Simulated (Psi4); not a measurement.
## SiHClF2: excited-state calculation

SiHClF2, SMILES F[SiH](F)Cl, computed with TDDFT (wB97X)/def2-TZVPD, RKS (Psi4 1.11).

The geometry comes from this level: PBE0-D4/def2-TZVP.

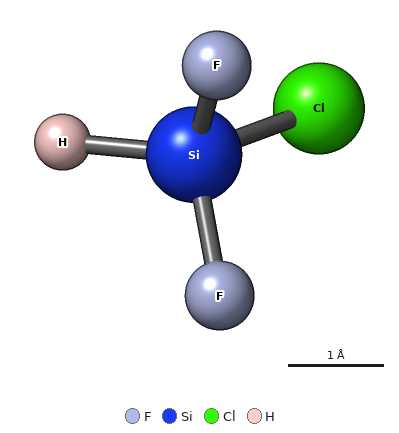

The structure as given in the input (ball-and-stick view, seen at a tilt).

**Input file (calc.py)**
```python
import psi4

psi4.set_memory(1600000000)
psi4.set_num_threads(1)
psi4.set_output_file('run.log', False)

geom = psi4.geometry("""
F     -0.339600    -0.621400     1.420100
Si     0.095900    -0.000200     0.037800
F     -0.033500     1.566800     0.156500
Cl    -1.157500    -0.656000    -1.401500
H      1.484600    -0.363000    -0.254200
symmetry c1
""")

psi4.set_options({
    'basis': 'def2-TZVPD',
    'puream': True,
    'scf_type': 'df',
    'dft_radial_points': 99,
    'dft_spherical_points': 590,
    'save_jk': True,
})

from psi4.driver.procrouting.response.scf_response import tdscf_excitations
e, wfn = psi4.energy("WB97X", return_wfn=True)
states = tdscf_excitations(wfn, states=1, tda=False)
for k, s in enumerate(states, 1):
    print(f"root {k}: {s['EXCITATION ENERGY'] * 27.211386:.4f} eV  f = {s['OSCILLATOR STRENGTH (LEN)']:.4f}  {s['SYMMETRY']}")
print(f'WB97X energy: {e:.10f} Eh')
for k, v in sorted(psi4.core.scalar_variables().items()):
    print(f'{k:45s} {v:18.10f}')
```

Hardware: 1 thread of AMD EPYC (Zen 5), 16 GiB of memory available, shared host.

Run as:
```bash
python calc.py
```

**Output**
```
h
    h
    h

    -----------------------------------------------------------------------

    Memory:     1.5 GiB
    Threads:    1
                ecpint, einsums, f̶o̶r̶t̶e̶, gauxc, gcp, g̶d̶m̶a̶, geometric, g̶p̶u̶_̶d̶f̶c̶c̶,
                i̶n̶t̶e̶g̶r̶a̶t̶o̶r̶x̶x̶, i̶p̶i̶, libefp, m̶d̶i̶, m̶p̶2̶d̶, m̶r̶c̶c̶, ooo,
                o̶p̶e̶n̶f̶e̶r̶m̶i̶o̶n̶p̶s̶i̶4̶, pcmsolver, p̶s̶i̶4̶f̶o̶c̶k̶c̶i̶, p̶s̶i̶x̶a̶s̶,
                p̶y̶e̶i̶n̶s̶u̶m̶s̶, r̶e̶s̶p̶, s̶i̶m̶i̶n̶t̶, s̶n̶s̶m̶p̶2̶,
                v̶2̶r̶d̶m̶_̶c̶a̶s̶s̶c̶f̶

   => Loading Basis Set <=

    Name: DEF2-TZVPD
    Role: ORBITAL
    Keyword: BASIS

         ---------------------------------------------------------
                                   SCF
                              RKS Reference
                        1 Threads,   1525 MiB Core
         ---------------------------------------------------------

  ==> Geometry <==

    Molecular point group: c1
    Full point group: C1

    Geometry (in Angstrom), charge = 0, multiplicity = 1:

       Center              X                  Y                   Z               Mass
    ------------   -----------------  -----------------  -----------------  -----------------
         F            0.085955391660    -0.568924361587     1.599153971483    18.998403162730
         SI           0.521455391660     0.052275638413     0.216853971483    27.976926534650
         F            0.392055391660     1.619275638413     0.335553971483    18.998403162730
         CL          -0.731944608340    -0.603524361587    -1.222446028517    34.968852682000
         H            1.910155391660    -0.310524361587    -0.075146028517     1.007825032230

  Running in c1 symmetry.

  Rotational constants: A =      0.23504  B =      0.11649  C =      0.08597 [cm^-1]
  Rotational constants: A =   7046.43204  B =   3492.25209  C =   2577.46263 [MHz]
  Nuclear repulsion =  230.926516139271200

  Charge       = 0
  Multiplicity = 1
  Electrons    = 50
  Nalpha       = 25
  Nbeta        = 25

  ==> Algorithm <==

  SCF Algorithm Type is DF.
  DIIS enabled.
  MOM disabled.
  Fractional occupation disabled.
  Guess Type is SAD.
  Energy threshold   = 1.00e-06
  Density threshold  = 1.00e-06
  Integral threshold = 1.00e-12

  ==> Primary Basis <==

  Basis Set: DEF2-TZVPD
    Blend: DEF2-TZVPD
    Number of shells: 64
    Number of basis functions: 178
    Number of Cartesian functions: 202
    Spherical Harmonics?: true
    Max angular momentum: 3

  ==> DFT Potential <==

   => LibXC <=

    Version 7.1.2

   => Composite Functional: WB97X <=

    wB97X Hyb-GGA Exchange-Correlation Functional

    Deriv               =              1
    GGA                 =           TRUE
    Meta                =          FALSE

    Exchange Hybrid     =           TRUE
    MP2 Hybrid          =          FALSE

   => Exchange-Correlation Functionals <=

    1.0000   wB97X range-separated functional

   => Exact (HF) Exchange <=

    0.8423            HF,LR [omega = 0.3000]
    0.1577               HF

   => LibXC Density Thresholds  <==

    XC_HYB_GGA_XC_WB97X:  1.00E-14

   => Molecular Quadrature <=

    Radial Scheme          =       TREUTLER
    Pruning Scheme         =           NONE
    Nuclear Scheme         =       TREUTLER

    Blocking Scheme        =         OCTREE
    BS radius alpha        =              1
    Pruning alpha          =              1
    Radial Points          =             99
    Spherical Points       =            590
    Total Points           =         282259
    Total Blocks           =           2142
    Max Points             =            256
    Max Functions          =            170
    Weights Tolerance      =       1.00E-15

   => Loading Basis Set <=

    Name: (DEF2-TZVPD AUX)
    Role: JKFIT
    Keyword: DF_BASIS_SCF

  ==> Integral Setup <==

  DFHelper Memory: AOs need 0.302 GiB; user supplied 0.302 GiB.
  SCF_SUBTYPE=INCORE selected. In-core MEM_DF algorithm will be used.
  Using in-core AOs.

  ==> MemDFJK: Density-Fitted J/K Matrices <==

    J tasked:                   Yes
    K tasked:                   Yes
    wK tasked:                  Yes
    Omega:                3.000E-01
    Memory [MiB]:               309
    Algorithm:                 Core
    Schwarz Cutoff:           1E-12
    Mask sparsity (%):       2.8721
    Fitting Condition:        1E-10

   => Auxiliary Basis Set <=

  Basis Set: (DEF2-TZVPD AUX)
    Blend: DEF2-UNIVERSAL-JKFIT
    Number of shells: 132
    Number of basis functions: 428
    Number of Cartesian functions: 516
    Spherical Harmonics?: true
    Max angular momentum: 4

  Cached 50.0% of DFT collocation blocks in 0.543 [GiB].

  Minimum eigenvalue in the overlap matrix is 4.0787618556E-04.
  Reciprocal condition number of the overlap matrix is 5.1003977256E-05.
    Using symmetric orthogonalization.

  ==> Pre-Iterations <==

  SCF Guess: Superposition of Atomic Densities via on-the-fly atomic UHF (no occupation information).

   -------------------------
    Irrep   Nso     Nmo
   -------------------------
     A        178     178
   -------------------------
    Total     178     178
   -------------------------

  ==> Iterations <==

                           Total Energy        Delta E     RMS |[F,P]|

   @DF-RKS iter SAD:  -949.71248152491694   -9.49712e+02   0.00000e+00
   @DF-RKS iter   1:  -950.14463322948052   -4.32152e-01   3.32642e-03 DIIS/ADIIS
   @DF-RKS iter   2:  -950.14140510945947    3.22812e-03   3.44461e-03 DIIS/ADIIS
   @DF-RKS iter   3:  -950.23638912587535   -9.49840e-02   3.15859e-04 DIIS/ADIIS
   @DF-RKS iter   4:  -950.23712431752006   -7.35192e-04   5.45004e-05 DIIS
   @DF-RKS iter   5:  -950.23718032372153   -5.60062e-05   1.62729e-05 DIIS
   @DF-RKS iter   6:  -950.23718395125741   -3.62754e-06   3.23663e-06 DIIS
   @DF-RKS iter   7:  -950.23718428397342   -3.32716e-07   8.51691e-07 DIIS
  Energy and wave function converged.

  ==> Post-Iterations <==

   Electrons on quadrature grid:
      Ntotal   =   49.9999969526 ; deviation = -3.047e-06

    Orbital Energies [Eh]
    ---------------------

    Doubly Occupied:

       1A   -101.516427     2A    -66.225775     3A    -24.762128
       4A    -24.762112     5A     -9.568153     6A     -7.326291
       7A     -7.321017     8A     -7.320988     9A     -5.477414
      10A     -3.834642    11A     -3.834478    12A     -3.831339
      13A     -1.355924    14A     -1.336254    15A     -0.985710
      16A     -0.711285    17A     -0.635528    18A     -0.620063
      19A     -0.611480    20A     -0.574331    21A     -0.559491
      22A     -0.555409    23A     -0.494886    24A     -0.464389
      25A     -0.459924

    Virtual:

      26A      0.061613    27A      0.078735    28A      0.079752
      29A      0.087372    30A      0.109109    31A      0.110096
      32A      0.119639    33A      0.141256    34A      0.153320
      35A      0.161122    36A      0.173463    37A      0.188833
      38A      0.193471    39A      0.225084    40A      0.227453
      41A      0.229945    42A      0.234700    43A      0.240032
      44A      0.246789    45A      0.258518    46A      0.275203
      47A      0.290584    48A      0.313495    49A      0.317885
      50A      0.327896    51A      0.347442    52A      0.382643
      53A      0.387801    54A      0.410776    55A      0.420845
      56A      0.438680    57A      0.447460    58A      0.466681
      59A      0.476625    60A      0.491893    61A      0.498348
      62A      0.530074    63A      0.584219    64A      0.593931
      65A      0.604409    66A      0.646542    67A      0.672117
      68A      0.677274    69A      0.686902    70A      0.718421
      71A      0.719603    72A      0.722204    73A      0.737606
      74A      0.740281    75A      0.745992    76A      0.762703
      77A      0.767373    78A      0.792712    79A      0.808460
      80A      0.820236    81A      0.858772    82A      0.892692
      83A      0.919034    84A      1.049202    85A      1.053539
      86A      1.060471    87A      1.081652    88A      1.120581
      89A      1.148983    90A      1.157725    91A      1.183118
      92A      1.183440    93A      1.211788    94A      1.224930
      95A      1.317480    96A      1.337083    97A      1.404951
      98A      1.405590    99A      1.472848   100A      1.478071
     101A      1.497267   102A      1.538505   103A      1.615165
     104A      1.628953   105A      1.681878   106A      1.864584
     107A      1.927648   108A      2.003777   109A      2.043439
     110A      2.056267   111A      2.068096   112A      2.082317
     113A      2.121439   114A      2.126413   115A      2.172742
     116A      2.180163   117A      2.220571   118A      2.285149
     119A      2.329059   120A      2.379712   121A      2.384822
     122A      2.391286   123A      2.455009   124A      2.505125
     125A      2.512972   126A      2.571362   127A      2.633973
     128A      2.656361   129A      2.691964   130A      2.695726
     131A      2.724292   132A      2.761579   133A      2.817731
     134A      2.980616   135A      3.007722   136A      3.135130
     137A      3.542114   138A      3.558545   139A      3.575246
     140A      3.599240   141A      3.941080   142A      4.011345
     143A      4.294321   144A      4.528105   145A      6.366603
     146A      6.476695   147A      6.506812   148A      6.929684
     149A      6.940650   150A      6.942010   151A      6.942472
     152A      6.948803   153A      6.964523   154A      6.966833
     155A      7.015925   156A      7.055285   157A      7.067352
     158A      7.079448   159A      7.088965   160A      7.224940
     161A      7.416716   162A      8.528059   163A      8.539810
     164A      8.543454   165A      8.566503   166A      8.683567
     167A      8.694203   168A      8.700885   169A      8.751034
     170A      8.830987   171A      9.009905   172A     10.937051
     173A     10.958150   174A     11.185638   175A     12.049990
     176A     25.408592   177A     57.072624   178A     57.305917

    Final Occupation by Irrep:
              A
    DOCC [    25 ]
    NA   [    25 ]
    NB   [    25 ]

  @DF-RKS Final Energy:  -950.23718428397342

   => Energetics <=

    Nuclear Repulsion Energy =            230.9265161392712002
    One-Electron Energy =               -1776.0686698153529051
    Two-Electron Energy =                 647.9083098765094064
    DFT Exchange-Correlation Energy =     -53.0033404844010718
    Empirical Dispersion Energy =           0.0000000000000000
    VV10 Nonlocal Energy =                  0.0000000000000000
    Total Energy =                       -950.2371842839734200

Computation Completed

Properties will be evaluated at   0.000000,   0.000000,   0.000000 [a0]

Properties computed using the SCF density matrix

 Multipole Moments:

 ------------------------------------------------------------------------------------
     Multipole            Electronic (a.u.)      Nuclear  (a.u.)        Total (a.u.)
 ------------------------------------------------------------------------------------

 L = 1.  Multiply by 2.5417464519 to convert [e a0] to [Debye]
 Dipole X            :         -1.6345118            2.0211936            0.3866818
 Dipole Y            :          0.5486729           -0.7283346           -0.1796617
 Dipole Z            :          0.5543901           -0.7717668           -0.2173768
 Magnitude           :                                                    0.4785956

 ------------------------------------------------------------------------------------

	total time  =         10 seconds =       0.17 minutes

******************************************************************************************
**********                               WARNING                                **********
**********       The names of excited state variables changed between 1.5       **********
**********     and 1.6. For a quick solution, remove the symmetry specifier     **********
**********   from the variable name. For full details, see 'Notes on Psivars'   **********
**********                        in the documentation.                         **********
******************************************************************************************

         ---------------------------------------------------------
                         TDSCF excitation energies
         ---------------------------------------------------------

  ==> Options <==

     Residual threshold  : 1.0000e-04
     Initial guess       : denominators
     Reference           : RHF
     Solver type         : RPA (Hamiltonian)

  ==> Requested Excitations <==

      1 singlet states with A symmetry

  ==> Seeking the lowest 1 singlet states with A symmetry

                        Generalized Hamiltonian Solver

  ==> Options <==

    Max number of iterations        = 60
    Eigenvector tolerance           = 1.0000e-04
    Max number of expansion vectors = 200

  => Iterations <=
                              Max[D[value]]     Max[|R|]   # vectors
  HamiltonianSolver iter   1:   3.66849e-01  1.34709e-01      4
  HamiltonianSolver iter   2:   2.08187e-02  8.04658e-02      6
  HamiltonianSolver iter   3:   4.10870e-03  6.01757e-02      8
  HamiltonianSolver iter   4:   1.16835e-03  3.64257e-02     10
  HamiltonianSolver iter   5:   3.64303e-04  2.17679e-02     12
  HamiltonianSolver iter   6:   1.22090e-04  1.03974e-02     14
  HamiltonianSolver iter   7:   2.19662e-05  4.70760e-03     16
  HamiltonianSolver iter   8:   4.94763e-06  3.40857e-03     18
  HamiltonianSolver iter   9:   1.56859e-06  1.62000e-03     20
  HamiltonianSolver iter  10:   3.17787e-07  8.16812e-04     22
  HamiltonianSolver iter  11:   6.43701e-08  3.52107e-04     24
  HamiltonianSolver iter  12:   1.64134e-08  2.07823e-04     26
  HamiltonianSolver iter  13:   9.90058e-09  1.62263e-04     28
  HamiltonianSolver iter  14:   5.91840e-09  1.25528e-04     30
  HamiltonianSolver iter  15:   2.50890e-09  8.65742e-05     32      Converged

******************************************************************************************
**********                               WARNING                                **********
**********  Length-gauge rotatory strengths are **NOT** gauge-origin invariant  **********
******************************************************************************************

                                    Excitation Energy         Total Energy        Oscillator Strength             Rotatory Strength
     #   Sym: GS->ES (Trans)        au              eV              au          au (length)    au (velocity)    au (length)    au (velocity)
    ---- -------------------- --------------- --------------- --------------- --------------- --------------- --------------- ---------------
     1        A->A (1 A)       0.34024         9.25833        -949.89695       0.0953          0.0937         -0.0003         -0.0003

Contributing excitations and de-excitations
Only contributions with abs(coeff) > 1.00e-01 will be printed:

Excited State    1 (1 A):   0.34024 au   133.92 nm f = 0.0953
  Sums of squares: Xssq =  1.000893e+00; Yssq =  8.930335e-04; Xssq - Yssq =  1.000000e+00
     23a  ->  26a     0.165597 ( 2.742%)
     25a  ->  26a     0.675100 (45.576%)
     25a  ->  28a    -0.485300 (23.552%)
     25a  ->  31a     0.210740 ( 4.441%)
     25a  ->  32a     0.302861 ( 9.172%)
     25a  ->  35a    -0.173768 ( 3.020%)
     25a  ->  36a     0.243485 ( 5.929%)

******************************************************************************************
**********                               WARNING                                **********
**********       The names of excited state variables changed between 1.5       **********
**********     and 1.6. For a quick solution, remove the symmetry specifier     **********
**********   from the variable name. For full details, see 'Notes on Psivars'   **********
**********                        in the documentation.                         **********
******************************************************************************************
```

**Standard output**
```
root 1: 9.2583 eV  f = 0.0953  A
WB97X energy: -950.2371842840 Eh
CURRENT ENERGY                                   -950.2371842840
CURRENT REFERENCE ENERGY                         -950.2371842840
DD SOLVATION ENERGY                                 0.0000000000
DFT FUNCTIONAL TOTAL ENERGY                      -950.2371842840
DFT TOTAL ENERGY                                 -950.2371842840
DFT VV10 ENERGY                                     0.0000000000
DFT XC ENERGY                                     -53.0033404844
GRID ELECTRONS ALPHA                               24.9999984763
GRID ELECTRONS BETA                                24.9999984763
GRID ELECTRONS TOTAL                               49.9999969526
NUCLEAR REPULSION ENERGY                          230.9265161393
ONE-ELECTRON ENERGY                             -1776.0686698154
PCM POLARIZATION ENERGY                             0.0000000000
PE ENERGY                                           0.0000000000
SCF ITERATION ENERGY                             -950.2371842840
SCF ITERATIONS                                      7.0000000000
SCF TOTAL ENERGY                                 -950.2371842840
TWO-ELECTRON ENERGY                               647.9083098765
XC GRID RADIAL POINTS                              99.0000000000
XC GRID SPHERICAL POINTS                          590.0000000000
XC GRID TOTAL POINTS                           282259.0000000000
```

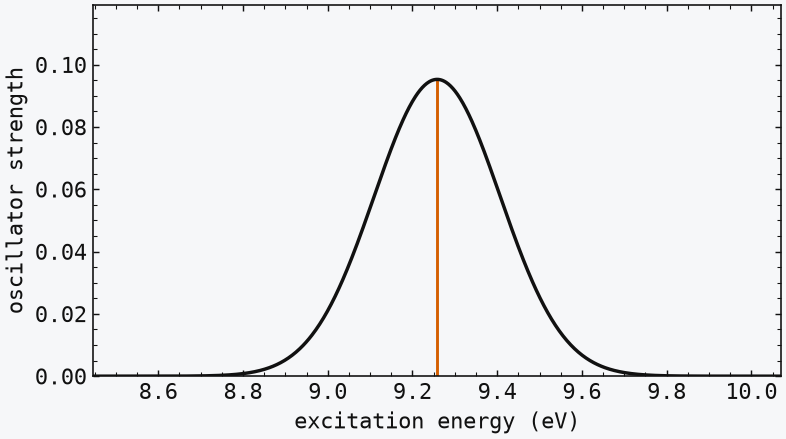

Computed excitations as sticks (degenerate states added up, dark ones marked on the axis), with a Gaussian envelope of 0.35 eV full width at half maximum, scaled to the tallest. Of the 1 states the lowest lies at 9.26 eV (f = 0.095); the strongest line is at 9.26 eV, or 134 nm (f = 0.095).

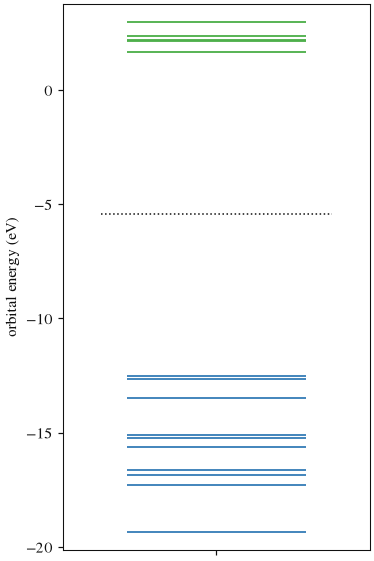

Orbital energies near the frontier; the dotted line parts filled from empty levels, and levels within 0.02 eV of each other stand side by side. Highest filled −12.52 eV, lowest empty 1.68 eV, 14.20 eV apart.

**Key numbers**

| quantity | value |
| --- | --- |
| outcome | converged |
| total energy | −950.237184 hartree |
| basis functions | 178 |
| HOMO | −12.52 eV |
| LUMO | 1.68 eV |
| dipole moment | 1.22 D |
| lowest excitation | 9.26 eV |
| wall time | 53 s |
| peak memory | 1.1 GiB |
